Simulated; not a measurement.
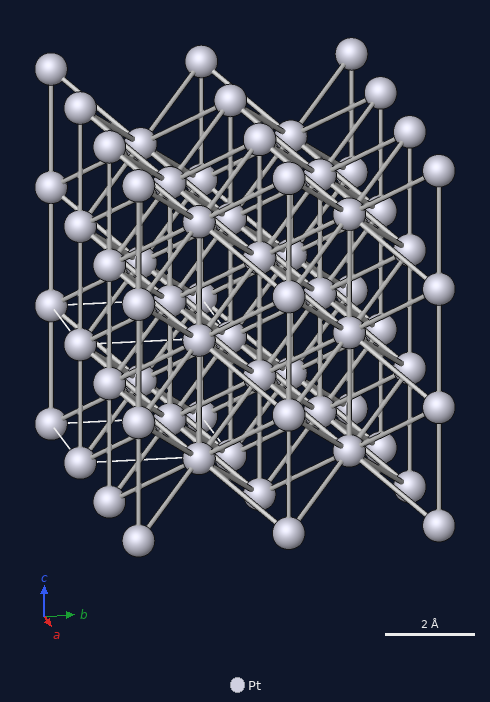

*The structure (ball-and-stick view of the cell 2 times as large as that of the calculation, set on its symmetry axes, repeated 3 × 2 × 3, seen slightly off an axis). An atom can appear more than once, as a periodic image.*

Near neighbours in the periodic cell (some may lie outside the picture): Pt has 10 Pt at 2.75 to 2.80 Å.

## Single-point calculation, with input and output: Pt

Pt (1 atom in the cell), computed with DFT, PBE, plane waves, PAW, no spin polarisation.

The structure was made by a generator, so it may or may not be a known phase.

Input file
```yaml
crystal:
  lattice:
    - [-1.7200984463, 1.7200984463, 1.3766976803]
    - [1.7200984463, -1.7200984463, 1.3766976803]
    - [1.7200984463, 1.7200984463, -1.3766976803]
  atoms:
    - { symbol: Pt, position: [0.0, 0.0, 0.0] }
basis:
  ecutwfc: 420
kpoints:
  mp_grid: { grid: [26, 26, 26] }
hamiltonian:
  xc: pbe
scf:
  occupations: { method: cold, width: 0.001 }
output:
  forces: true
  eigenvalues: true
  stress: true
```

Run on 1 thread of Arm Neoverse N1, 54 GiB of memory available, shared host.

Launch command:
```bash
dft run input.yaml --threads 1 --pin off --max-ram 2560MiB --backend cpu --events-out ev --progress --plain --runs-dir out
```

Output
```
Engine: dft, aarch64-unknown-linux-gnu
Pseudopotentials: kind: paw
Pseudopotential: Pt, paw, valence charge 18, recommended cutoff 420 eV (normal), Pt.paw
Functional definition: PBE
  parameter kappa = 0.804
  parameter beta = 0.06672455060314922
  exchange = pbe_x(kappa = kappa, mu = beta*pi^2/3)
  correlation = pbe_c(beta = beta)
Crystal: 1 atoms, lattice volume = 16.293 Å³
Basis set: ecut = 420 eV, 333 PW (Γ), exchange–correlation on 40×40×40 points (8 copies of the dense FFT grid, shifted against one another)
Bands: 13, of which v1, the nominal top of the filled ones, is band 9 counted from 1 (8 counted from 0)
Symmetry: 16 space group operations
Space group: I4/mmm (ITA 139), of the structure as read, at distance tolerance 2.5e-5 Å
k-points: 1330 of 17576
Non-local potential: Pt, projectors of the file, l = 0: 3, l = 1: 2, l = 2: 2, l = 3: 1
PAW form: soft (Blöchl's): semilocal exchange-correlation on the pseudo side does not see the compensation charge
PAW one-centre angular grid: Pt, 590 points (default); XC on 64 Gauss nodes
Initial density: superposition of atomic densities (neutral atoms: chi_scale 0, normalization atom), corrected by the library's trained network
Initial wavefunctions: pseudopotential atomic-orbital guess
Functional: x = pbe(κ = 0.804, μ = 0.2195149727645171), c = pbe(β = 0.06672455060314922)
SCF iter   1: F=—  HF=-12522.997660 eV  |F-HF|=—  |Δ(HF+E_count)|=         —  Δρ=2.69e-3  dr2=2.21e-4  ethr=1.77e-3  ⟨swp⟩=5.4  Hψ=92572  notcnv=0
preconditioner: auto → none  [insulator: Δε(μ)=0.002 eV  Ē_g=13.473 eV  σ=0.001 eV  W_gap=0.89  n_scr=4 (ndim 8)  ℏωp=29.1 eV  f_vac=0.000  D(μ)=1.36/eV (n_scr^D=16)  ε∞_Penn≈5.7]
SCF iter   2: F=—  HF=-12522.998440 eV  |F-HF|=—  |Δ(HF+E_count)|=   7.80e-4  S|Δr|=    0.00e0  Δρ=1.36e-3  dr2=5.15e-5  ethr=1.23e-6  ⟨swp⟩=2.8  Hψ=47732  notcnv=0  defer=327
SCF iter   3: F=—  HF=-12522.998574 eV  |F-HF|=—  |Δ(HF+E_count)|=   1.34e-4  S|Δr|=    0.00e0  Δρ=1.84e-4  dr2=3.31e-6  ethr=2.86e-7  ⟨swp⟩=2.0  Hψ=28606  notcnv=0  defer=327
SCF iter   4: F=—  HF=-12522.998574 eV  |F-HF|=—  |Δ(HF+E_count)|=   1.31e-7  S|Δr|=    0.00e0  Δρ=4.25e-5  dr2=1.98e-7  ethr=1.84e-8  ⟨swp⟩=2.2  Hψ=30528  notcnv=0  defer=327
SCF iter   5: F=-12522.998574 eV  HF=-12522.998574 eV  |F-HF|=1.16e-9  |Δ(HF+E_count)|=   2.62e-8  S|Δr|=    0.00e0  Δρ=1.74e-5  dr2=1.62e-8  ethr=5.56e-10  ⟨swp⟩=4.6  Hψ=56186  notcnv=0
SCF 1 converged in 5 iterations: F = -12522.998574 eV  dr2 = 1.62e-8
  greatest PAW one-centre occupation: 1.000 electrons in one spin orbital (limit 2), on the Pt atom at site 0 (counted from 0), in its partial waves of l = 0
```

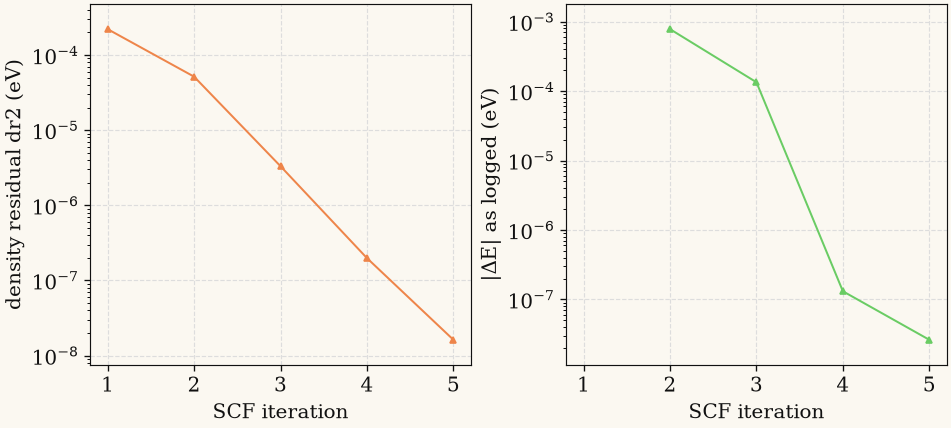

*Convergence of the self-consistent field: density residual dr2 and size of the energy change against the SCF iteration.*

The residual falls at every step.

```
SCF converged after 5 iterations
Stability not checked: this state was not tested for a lower state beside it, because cold or Methfessel-Paxton smearing, or corrected tetrahedra, fill the levels in a way that the test cannot read (fill_not_monotonic; see scf.lower_state_search)
Free energy (F): -12522.998574 eV
Harris-Foulkes:  -12522.998574 eV  (|F-HF|=1.16e-9)
Internal energy: -12522.998575 eV  (E = F + TS)
E sigma→0 (E₀):  -12522.998574 eV
Entropy (-TS):   0.000001 eV (0.001 meV/atom)
Fermi energy:    21.067267 eV
--- Per-component energies (eV) ---
  E_band       = -164.553656
  E_kinetic    = 636.067088
  E_local      = -1573.535529  (includes V_loc(G=0)·N_el)
  E_nonlocal   = 199.694319
  E_hartree    = 581.800080
  E_xc         = -261.228365
  E_vxc        = -302.085449  (∫ρ·V_xc dr)
  E_paw        = -9453.835357  (= ΣΔE_a)
  E_vpaw       = -288.291413  (= ΣTr[D̂ρ^β])
  E_aug_tail   = 0.000206  (compensation charges beyond the density's cutoff)
  E_ewald      = -2651.961017
  E_smearing   = 0.000001  (= −TS)
  E_closure    = 0.000000  (closes the sum)
  Σ components = -12522.998574   (vs F -12522.998574, Δ=0.00e0)
--- Forces (eV/Å), atoms counted from 1 ---
  atom   1  Pt     0.00000000    -0.00000000     0.00000000
  max |Σ_I F_I| component: 1.23e-32 eV/Å
--- Stress (GPa, compression-positive) ---
       -6.524237      -0.000000       0.000000
       -0.000000      -6.524237      -0.000000
        0.000000       0.000000      -6.563753
  P = ⅓ Tr σ = -6.5374 GPa (-65.374 kbar)
--- Band table (eV; the first three rows and the last of 1330) ---
  k-point 0: bands = ["-77.2020", "-31.2918", "-31.1885", "-31.1885", "11.6909", "16.5515", "18.0751", "18.5414", "18.5414", "20.7071", "36.5537", "36.5537", "41.7363"]
  k-point 1: bands = ["-77.2017", "-31.2929", "-31.1936", "-31.1881", "11.7404", "16.5650", "18.0562", "18.5300", "18.5771", "20.6885", "36.5216", "36.6066", "41.7999"]
  k-point 2: bands = ["-77.2008", "-31.2961", "-31.2087", "-31.1871", "11.8864", "16.6053", "18.0037", "18.4965", "18.6830", "20.6346", "36.3799", "36.7565", "41.9891"]
  k-point 1329: bands = ["-77.1629", "-31.4778", "-31.4778", "-31.4464", "14.7754", "15.1107", "21.2502", "21.2502", "21.7451", "26.4388", "26.4388", "31.9690", "33.5026"]
```

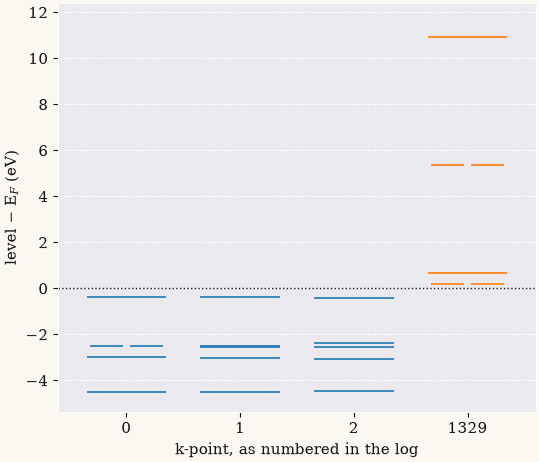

*Kohn–Sham levels near the Fermi level (dotted) at the few k-points that the log prints; levels within 0.02 eV of each other stand side by side.*

The system is metallic on the full mesh.

Results in brief

```tsv
quantity	value
outcome	converged
space group (tolerance 0.01 Å)	I4/mmm (139)
electrons treated	18
free energy	−12522.9986 eV
Fermi energy	21.067 eV
gap on the k-point mesh	none (metallic)
pressure	−6.54 GPa
largest force (length of the vector)	under 0.001 eV/Å
wall time	25 s
peak memory	0.52 GiB
```

Notes

Settings chosen away from the usual ones: scf.occupations.method set to cold (from gaussian); scf.occupations.width set to 0.001 (from 0.1). Spin–orbit coupling is left out, which matters for Pt. The cell is under a tension of 6.5 GPa at this level, so it is not at its equilibrium volume.
